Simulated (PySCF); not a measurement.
# Run report: CH4BNO2, excited-state calculation

The run: excited-state calculation of CH4BNO2, SMILES NB(O)C=O. Method and program: ADC(2)/3-21G, RHF (PySCF 2.14.0).

The geometry comes from this level: PBE0-D4/def2-TZVP.

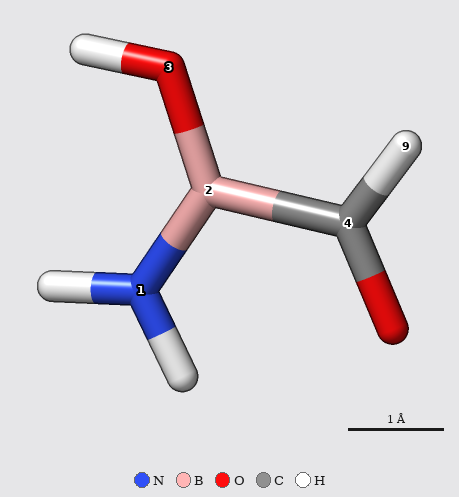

*The structure (stick view, seen at a tilt; atoms are numbered from 1 in the order of the input).*

Bond lengths as drawn: B–C 1.61 Å, B–N 1.39 Å, B–O 1.37 Å, C–H 1.11 Å, C–O 1.21 Å, H–N 1.00 to 1.01 Å and H–O 0.96 Å.

## Summary

| quantity | value |
| --- | --- |
| outcome | converged |
| SCF energy | −267.650944 hartree |
| correlation energy | −0.479673 hartree |
| basis functions | 53 |
| HOMO of the SCF reference | −10.45 eV |
| LUMO of the SCF reference | 3.43 eV |
| lowest excitation | 3.47 eV |
| hardware | 1 thread of Arm Neoverse V2, 24 GiB of memory available, shared host |
| wall time | 5.4 s |
| peak memory | 0.27 GiB |

## The input (input.py)
```python
# NB(O)C=O
from pyscf import gto, scf, adc

mol = gto.M(
    atom='''
N      1.620818     0.236783    -1.756311
B     -0.003779    -0.586382     0.145887
O     -0.308214    -3.004287     0.995886
C     -1.702076     1.541450     1.483246
O     -1.584724     3.743170     0.873431
H      2.806243    -0.835637    -2.779220
H      1.645574     2.090982    -2.187547
H      0.722442    -4.248860     0.173477
H     -3.028853     0.975288     3.019026
''',
    unit='bohr',
    spin=0,
    basis='3-21g',
    verbose=3,
    max_memory=1860,
)

mf = scf.RHF(mol)
mf.conv_tol = 1e-10
mf.kernel()
if not mf.converged:
    mf = mf.newton().run(mf.mo_coeff, mf.mo_occ)

myadc = adc.ADC(mf, frozen=5)
myadc.method = 'adc(2)'

myadc.method_type = 'ee'
e, vec, osc, x = myadc.kernel(nroots=3)

roots = e * 27.211386
print('root  energy (eV)  strength')
for i, (w, f) in enumerate(zip(roots, osc), 1):
    print('%3d %10.4f %10.5f' % (i, w, f))
```

Launched with:
```bash
OMP_NUM_THREADS=1 python input.py
```

## Output
```
converged SCF energy = -267.650944233725
MP2 correlation energy of reference state (a.u.) = -0.47967279
root  energy (eV)  strength
  1     3.4709    0.00039
  2     7.3782    0.13669
  3     8.6288    0.00018
```

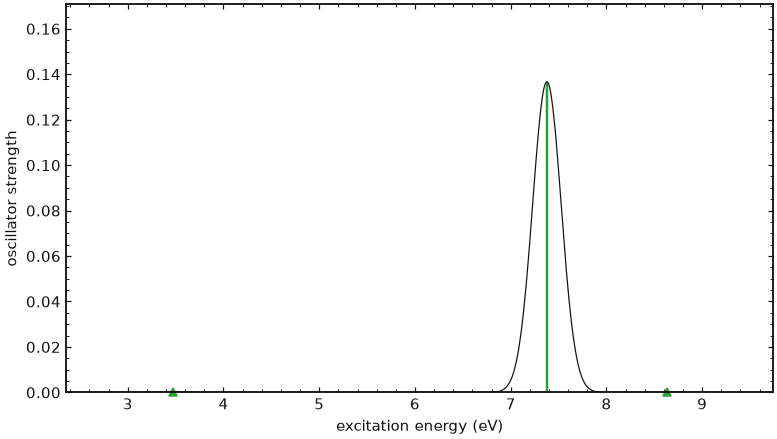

*Computed excitations as sticks (degenerate states added up, dark ones marked on the axis), with a Gaussian envelope of 0.35 eV full width at half maximum, scaled to the tallest.*

Of the 3 states the lowest lies at 3.47 eV (f = 0.000); the strongest line is at 7.38 eV, or 168 nm (f = 0.137).

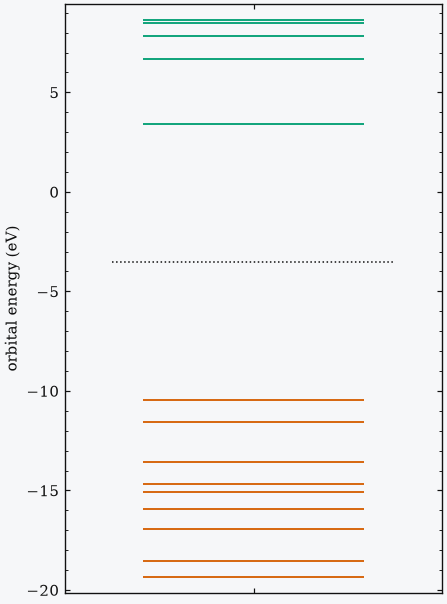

*Orbital energies near the frontier (SCF reference); the dotted line parts filled from empty levels, and levels within 0.02 eV of each other stand side by side.*

Highest filled −10.45 eV, lowest empty 3.43 eV, 13.88 eV apart.
